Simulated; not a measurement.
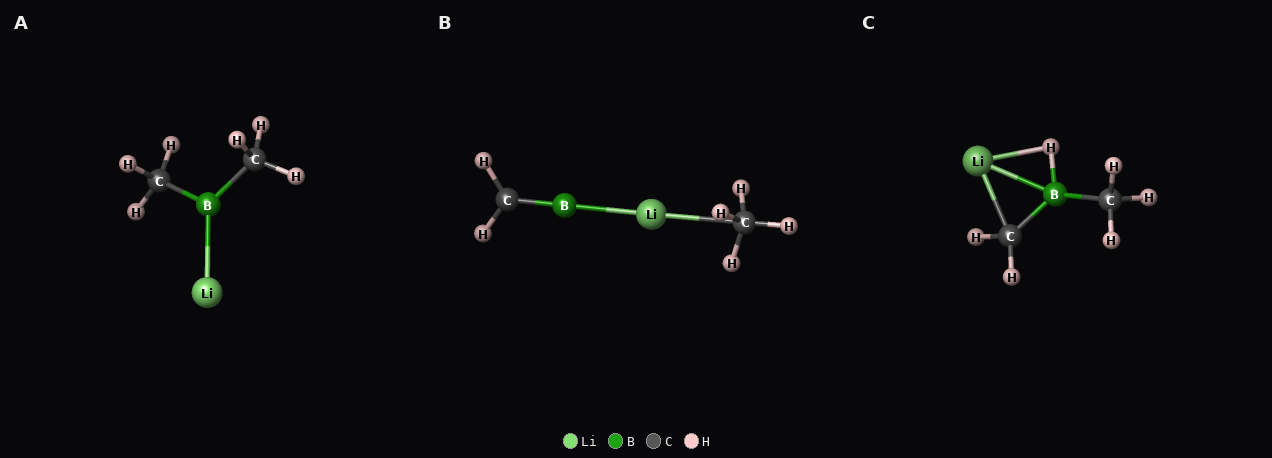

3 stationary structures of one formula. Geometries: PBE0-D4/def2-TZVP. Electronic energies: PBE-D4/def2-TZVPP, without zero-point energy. No frequency run is at hand to confirm each as a minimum. Each is one conformer, not always the lowest.

Question: Which is lowest in energy, and by how much?

Answer: C is lowest; A lies 1.583 eV above it, B lies 2.477 eV above it.

Run times: 3 timed runs behind this (PBE-D4/def2-TZVPP; inputs of 10 atoms) took 1.9 to 2.2 s of wall time each, on 2 threads of Arm Neoverse V2. The hosts were shared, and the program was a development build.
